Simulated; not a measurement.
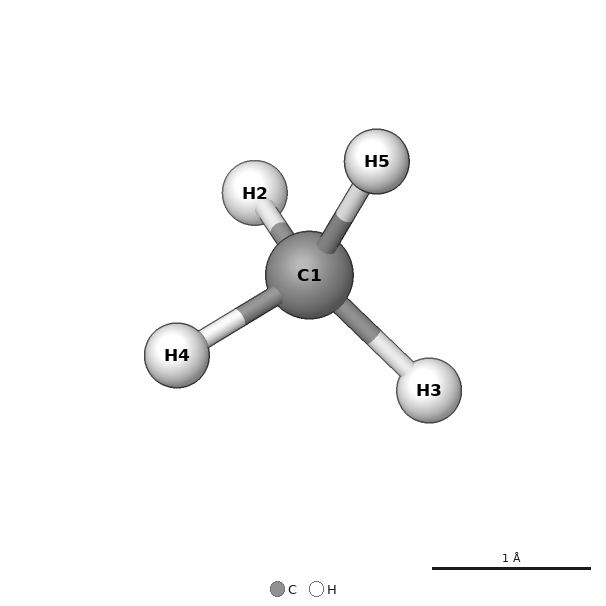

The view is orthographic, and the bar gives the scale. The geometry was computed by an optimisation with PBE0-D4/def2-TZVP. No frequency run is at hand to confirm it as a minimum.

Reconstruct the coordinates (Å) as seen: x to the right, y up, z towards the viewer, origin at the mean of the atomic positions.

```xyz
5
CH4
C    0.00   0.00   0.00
H   -0.35   0.52  -0.89
H    0.76  -0.73  -0.28
H   -0.84  -0.51   0.47
H    0.43   0.72   0.70
```

Run time: the PBE0-D4/def2-TZVP relaxation behind this (5 atoms in its input) took 1.1 s on 2 threads (processor not recorded). The program was a development build.
